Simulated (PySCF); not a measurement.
# H2O: NMR shifts at several levels of theory

How much do the NMR shifts of H2O (`O`) depend on the level of theory, and what does each level cost?

Programs: PySCF 2.14.0, with density-fitted response routines of our own. Each step states its level of theory. These are calculated values for one molecule in the gas phase, unless marked as measured. Atoms are numbered from 0 throughout.

**1. The molecule as given**

3 atoms, charge 0, multiplicity 1; geometry from: GFN2-xTB.

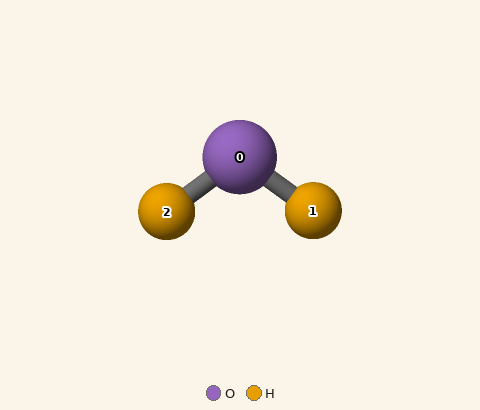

The starting geometry (oxygen purple, hydrogen amber), atoms numbered; sticks join atoms by distance.

**2. NMR shieldings: mPW1PW91/cc-pVTZ**

Job settings and geometry (Å):

```
{"job": {"kind": "nmr", "xc": "mPW1PW91", "basis": "cc-pVTZ", "pop": false}, "charge": 0, "multiplicity": 1}
O      0.004291     0.378521    -0.002555
H     -0.768585    -0.189524    -0.011120
H      0.775774    -0.191535     0.001121
```

With the program's defaults for keys left out, this is: GIAO mPW1PW91/cc-pVTZ NMR shielding, non-relativistic, gas phase.

Started as:

```
> OMP_NUM_THREADS=1 python probes_run.py task.json out
```

This one command runs all jobs of the session in turn.

The program printed:

```text
coarse grid: 2328 points
cycle   1  E = -76.3629482793  dE = -1.459e-03  |g| = 6.784e-01  |ddm| = 3.073e+00
cycle   2  E = -76.2893478231  dE =  7.360e-02  |g| = 9.509e-01  |ddm| = 1.682e+00
cycle   3  E = -76.4429459781  dE = -1.536e-01  |g| = 2.246e-02  |ddm| = 9.740e-01
cycle   4  E = -76.4430293854  dE = -8.341e-05  |g| = 4.679e-03  |ddm| = 2.732e-02
cycle   5  E = -76.4430324129  dE = -3.027e-06  |g| = 6.106e-04  |ddm| = 4.917e-03
final grid: 21952 points
cycle   6  E = -76.4370081237  dE = -1.987e-05  |g| = 1.546e-03  |ddm| = 2.743e-02
cycle   7  E = -76.4370080766  dE =  4.709e-08  |g| = 1.457e-03  |ddm| = 2.990e-03
cycle   8  E = -76.4370083904  dE = -3.138e-07  |g| = 3.425e-04  |ddm| = 1.867e-03
cycle   9  E = -76.4370084089  dE = -1.854e-08  |g| = 2.273e-05  |ddm| = 3.680e-04
cycle  10  E = -76.4370084090  dE = -8.487e-11  |g| = 2.618e-06  |ddm| = 2.543e-05
converged SCF energy = -76.4370084090

GIAO shielding tensors (ppm)
atom      isotropic    diamagn.    paramagn.     s11        s22        s33       span
  0 O      335.316     382.258     -46.942    309.688    335.683    360.575     50.887
  1 H       31.115      30.733       0.382     23.905     25.258     44.184     20.279
  2 H       31.114      30.729       0.385     23.904     25.257     44.182     20.278
```

Wall time 0.7 s (1 thread, shared host).

Shifts follow as δ = σ(reference) − σ, with reference shieldings (ppm) from runs at the same level and on the same kind of geometry: ¹H TMS 31.80, ¹⁷O H2O 335.3. The references are single molecules in the gas phase, so shifts against H2O, NH3, PH3, H3PO4 or CFCl3 are not on the usual liquid scales and can be off by tens of ppm. This molecule is itself the reference for ¹⁷O, where its shift is zero by definition. Atoms listed in one row are averaged.

| atoms | environment | σ (ppm) | δ (ppm) |
| --- | --- | --- | --- |
| H1, H2 | hydrogen on an oxygen | 31.11 | 0.68 |
| O0 | oxygen bonded to 2 H | 335.3 | 0.0 |

**3. Nuclear shieldings: WP04/cc-pVTZ**

Job settings and geometry (Å):

```
{"job": {"kind": "nmr", "xc": "WP04", "basis": "cc-pVTZ", "pop": false}, "charge": 0, "multiplicity": 1}
O      0.004291     0.378521    -0.002555
H     -0.768585    -0.189524    -0.011120
H      0.775774    -0.191535     0.001121
```

With the program's defaults for keys left out, this is: GIAO WP04/cc-pVTZ NMR shielding, non-relativistic, gas phase.

The program printed:

```text
coarse grid: 2328 points
cycle   1  E = -77.8447839457  dE =  7.017e-02  |g| = 9.850e-01  |ddm| = 3.560e+00
cycle   2  E = -77.5945086389  dE =  2.503e-01  |g| = 1.515e+00  |ddm| = 2.682e+00
cycle   3  E = -78.0023532396  dE = -4.078e-01  |g| = 5.089e-02  |ddm| = 1.643e+00
cycle   4  E = -78.0028790108  dE = -5.258e-04  |g| = 6.873e-03  |ddm| = 5.917e-02
cycle   5  E = -78.0028853874  dE = -6.377e-06  |g| = 1.412e-03  |ddm| = 6.603e-03
final grid: 21952 points
cycle   6  E = -77.9941703860  dE = -3.685e-05  |g| = 1.664e-03  |ddm| = 3.628e-02
cycle   7  E = -77.9941706285  dE = -2.425e-07  |g| = 5.938e-04  |ddm| = 2.247e-03
cycle   8  E = -77.9941706576  dE = -2.914e-08  |g| = 3.780e-04  |ddm| = 9.552e-04
cycle   9  E = -77.9941706784  dE = -2.084e-08  |g| = 8.933e-05  |ddm| = 5.070e-04
cycle  10  E = -77.9941706797  dE = -1.293e-09  |g| = 4.265e-06  |ddm| = 9.866e-05
cycle  11  E = -77.9941706797  dE = -3.908e-12  |g| = 2.154e-07  |ddm| = 6.668e-06
converged SCF energy = -77.9941706797

GIAO shielding tensors (ppm)
atom      isotropic    diamagn.    paramagn.     s11        s22        s33       span
  0 O      322.781     385.517     -62.736    294.748    318.391    355.205     60.457
  1 H       31.174      30.739       0.435     24.159     25.756     43.608     19.450
  2 H       31.173      30.735       0.438     24.158     25.756     43.606     19.449
```

It took 0.5 s on 1 thread, shared host.

In short: δ O0 0.0, H1 0.95 ppm (means over like atoms).

**4. NMR shieldings: B97-2/cc-pVTZ**

Job settings and geometry (Å):

```
{"job": {"kind": "nmr", "xc": "B97-2", "basis": "cc-pVTZ", "pop": false}, "charge": 0, "multiplicity": 1}
O      0.004291     0.378521    -0.002555
H     -0.768585    -0.189524    -0.011120
H      0.775774    -0.191535     0.001121
```

Method: GIAO B97-2/cc-pVTZ NMR shielding, non-relativistic, gas phase.

The program printed:

```text
coarse grid: 2328 points
cycle   1  E = -76.3516717539  dE =  5.653e-03  |g| = 6.892e-01  |ddm| = 3.094e+00
cycle   2  E = -76.2666942870  dE =  8.498e-02  |g| = 9.864e-01  |ddm| = 1.754e+00
cycle   3  E = -76.4351327763  dE = -1.684e-01  |g| = 2.164e-02  |ddm| = 1.021e+00
cycle   4  E = -76.4352116119  dE = -7.884e-05  |g| = 5.233e-03  |ddm| = 2.713e-02
cycle   5  E = -76.4352153167  dE = -3.705e-06  |g| = 7.905e-04  |ddm| = 5.777e-03
final grid: 21952 points
cycle   6  E = -76.4316889924  dE = -1.933e-05  |g| = 1.604e-03  |ddm| = 2.495e-02
cycle   7  E = -76.4316888537  dE =  1.387e-07  |g| = 1.683e-03  |ddm| = 3.331e-03
cycle   8  E = -76.4316892839  dE = -4.302e-07  |g| = 2.966e-04  |ddm| = 2.076e-03
cycle   9  E = -76.4316892983  dE = -1.438e-08  |g| = 1.865e-05  |ddm| = 3.245e-04
cycle  10  E = -76.4316892983  dE = -5.183e-11  |g| = 3.047e-06  |ddm| = 1.993e-05
converged SCF energy = -76.4316892983

GIAO shielding tensors (ppm)
atom      isotropic    diamagn.    paramagn.     s11        s22        s33       span
  0 O      334.134     383.172     -49.038    308.194    334.550    359.658     51.464
  1 H       31.195      30.738       0.456     24.013     25.404     44.166     20.153
  2 H       31.193      30.734       0.459     24.012     25.404     44.164     20.152
```

Wall time 0.5 s (1 thread, shared host).

Key values: δ O0 0.0, H1 0.67 ppm (means over like atoms).

**5. Shielding tensors: BHandHLYP/cc-pVTZ**

Job settings and geometry (Å):

```
{"job": {"kind": "nmr", "xc": "BHandHLYP", "basis": "cc-pVTZ", "pop": false}, "charge": 0, "multiplicity": 1}
O      0.004291     0.378521    -0.002555
H     -0.768585    -0.189524    -0.011120
H      0.775774    -0.191535     0.001121
```

With the program's defaults for keys left out, this is: GIAO BHandHLYP/cc-pVTZ NMR shielding, non-relativistic, gas phase.

The program printed:

```text
coarse grid: 2328 points
cycle   1  E = -76.3588717903  dE = -5.143e-02  |g| = 5.951e-01  |ddm| = 2.970e+00
cycle   2  E = -76.3520416798  dE =  6.830e-03  |g| = 6.516e-01  |ddm| = 1.286e+00
cycle   3  E = -76.4210330299  dE = -6.899e-02  |g| = 2.075e-02  |ddm| = 6.677e-01
cycle   4  E = -76.4211077611  dE = -7.473e-05  |g| = 3.826e-03  |ddm| = 2.010e-02
cycle   5  E = -76.4211108286  dE = -3.067e-06  |g| = 4.159e-04  |ddm| = 5.926e-03
final grid: 21952 points
cycle   6  E = -76.4167341528  dE = -9.712e-06  |g| = 1.738e-03  |ddm| = 1.658e-02
cycle   7  E = -76.4167342383  dE = -8.550e-08  |g| = 1.655e-03  |ddm| = 3.746e-03
cycle   8  E = -76.4167346565  dE = -4.182e-07  |g| = 1.455e-04  |ddm| = 1.862e-03
cycle   9  E = -76.4167346617  dE = -5.241e-09  |g| = 1.895e-05  |ddm| = 2.437e-04
cycle  10  E = -76.4167346618  dE = -1.137e-10  |g| = 3.253e-06  |ddm| = 3.647e-05
converged SCF energy = -76.4167346618

GIAO shielding tensors (ppm)
atom      isotropic    diamagn.    paramagn.     s11        s22        s33       span
  0 O      335.527     383.373     -47.846    310.783    334.483    361.314     50.531
  1 H       30.871      30.472       0.399     23.581     24.870     44.162     20.580
  2 H       30.870      30.468       0.402     23.580     24.870     44.159     20.579
```

It took 0.4 s on 1 thread, shared host.

In short: δ O0 0.0, H1 1.09 ppm (means over like atoms).

**6. Shielding tensors: CAM-B3LYP/cc-pVTZ**

Job settings and geometry (Å):

```
{"job": {"kind": "nmr", "xc": "CAM-B3LYP", "basis": "cc-pVTZ", "pop": false}, "charge": 0, "multiplicity": 1}
O      0.004291     0.378521    -0.002555
H     -0.768585    -0.189524    -0.011120
H      0.775774    -0.191535     0.001121
```

Level: GIAO CAM-B3LYP/cc-pVTZ NMR shielding, non-relativistic, gas phase.

The program printed:

```text
coarse grid: 2328 points
cycle   1  E = -76.3628614845  dE = -3.706e-02  |g| = 6.587e-01  |ddm| = 3.076e+00
cycle   2  E = -76.3354462886  dE =  2.742e-02  |g| = 8.002e-01  |ddm| = 1.501e+00
cycle   3  E = -76.4376919919  dE = -1.022e-01  |g| = 2.484e-02  |ddm| = 8.147e-01
cycle   4  E = -76.4377834240  dE = -9.143e-05  |g| = 4.126e-03  |ddm| = 2.144e-02
cycle   5  E = -76.4377865653  dE = -3.141e-06  |g| = 5.686e-04  |ddm| = 5.905e-03
final grid: 21952 points
cycle   6  E = -76.4315170291  dE = -1.764e-05  |g| = 2.238e-03  |ddm| = 2.285e-02
cycle   7  E = -76.4315169352  dE =  9.386e-08  |g| = 2.378e-03  |ddm| = 4.997e-03
cycle   8  E = -76.4315177752  dE = -8.400e-07  |g| = 1.795e-04  |ddm| = 2.658e-03
cycle   9  E = -76.4315177815  dE = -6.243e-09  |g| = 2.490e-05  |ddm| = 2.542e-04
cycle  10  E = -76.4315177816  dE = -1.450e-10  |g| = 2.962e-06  |ddm| = 3.943e-05
converged SCF energy = -76.4315177816

GIAO shielding tensors (ppm)
atom      isotropic    diamagn.    paramagn.     s11        s22        s33       span
  0 O      338.943     383.413     -44.470    313.995    340.590    362.243     48.249
  1 H       31.013      30.681       0.331     23.796     25.091     44.151     20.355
  2 H       31.011      30.676       0.335     23.795     25.090     44.149     20.354
```

It took 0.7 s on 1 thread, shared host.

This run: δ O0 0.0, H1 0.84 ppm (means over like atoms).

**7. Nuclear shieldings: wB97X-D/cc-pVTZ**

Job settings and geometry (Å):

```
{"job": {"kind": "nmr", "xc": "wB97X-D", "basis": "cc-pVTZ", "pop": false}, "charge": 0, "multiplicity": 1}
O      0.004291     0.378521    -0.002555
H     -0.768585    -0.189524    -0.011120
H      0.775774    -0.191535     0.001121
```

Method: GIAO wB97X-D/cc-pVTZ NMR shielding, non-relativistic, gas phase.

The program printed:

```text
coarse grid: 2328 points
cycle   1  E = -76.3695187096  dE = -5.743e-02  |g| = 6.456e-01  |ddm| = 3.023e+00
cycle   2  E = -76.3640411808  dE =  5.478e-03  |g| = 7.067e-01  |ddm| = 1.440e+00
cycle   3  E = -76.4417615370  dE = -7.772e-02  |g| = 2.435e-02  |ddm| = 7.260e-01
cycle   4  E = -76.4418539988  dE = -9.246e-05  |g| = 5.320e-03  |ddm| = 2.918e-02
cycle   5  E = -76.4418597802  dE = -5.781e-06  |g| = 6.924e-04  |ddm| = 1.043e-02
final grid: 21952 points
cycle   6  E = -76.4346526648  dE = -2.457e-05  |g| = 1.696e-03  |ddm| = 2.118e-02
cycle   7  E = -76.4346530543  dE = -3.895e-07  |g| = 1.099e-03  |ddm| = 3.471e-03
cycle   8  E = -76.4346532239  dE = -1.696e-07  |g| = 3.892e-04  |ddm| = 1.562e-03
cycle   9  E = -76.4346532507  dE = -2.679e-08  |g| = 3.803e-05  |ddm| = 5.479e-04
cycle  10  E = -76.4346532513  dE = -5.465e-10  |g| = 6.912e-06  |ddm| = 1.148e-04
converged SCF energy = -76.4346532513

GIAO shielding tensors (ppm)
atom      isotropic    diamagn.    paramagn.     s11        s22        s33       span
  0 O      334.227     381.064     -46.837    308.418    333.319    360.945     52.526
  1 H       31.131      30.721       0.409     23.937     25.303     44.152     20.215
  2 H       31.129      30.717       0.412     23.936     25.302     44.150     20.214
```

It took 0.5 s on 1 thread, shared host.

Key values: δ O0 0.0, H1 0.73 ppm (means over like atoms).

(Part 1 of 2 ends here.)
